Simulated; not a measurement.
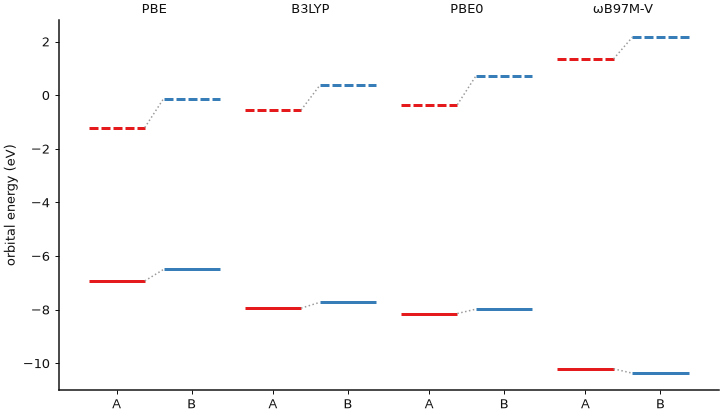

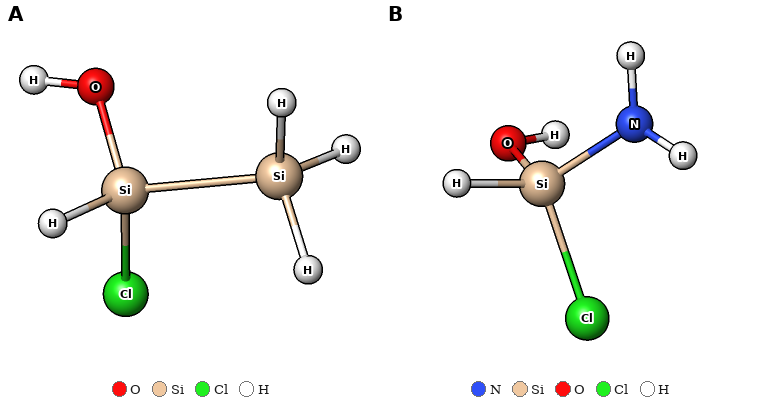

One change: A, Si₂H₅OCl (SMILES O[Si@H]([SiH3])Cl), becomes B, SiNH₄OCl (SMILES N[Si@@H](O)Cl). SiH₃ on Si is replaced by NH₂. HOMO (solid) and LUMO (dashed) computed in def2-TZVPP at PBE0-D4/def2-TZVP geometries, both minima by their frequencies, gas phase. Empty levels above zero depend strongly on the basis.

> What does the change do to HOMO and LUMO?

PBE: the HOMO rises by 0.43 eV, the LUMO rises by 1.08 eV, and the separation goes from 5.72 to 6.37 eV. B3LYP: the HOMO rises by 0.22 eV, the LUMO rises by 0.93 eV, and the separation goes from 7.38 to 8.09 eV. PBE0: the HOMO rises by 0.16 eV, the LUMO rises by 1.08 eV, and the separation goes from 7.79 to 8.71 eV. ωB97M-V: the HOMO falls by 0.16 eV, the LUMO rises by 0.81 eV, and the separation goes from 11.56 to 12.53 eV.

> Do the functionals agree on the effect?

Not on every direction; the HOMO shift lies between −0.16 and 0.43 eV and the LUMO shift between 0.81 and 1.08 eV, while the separations themselves differ by up to 6.2 eV between functionals.
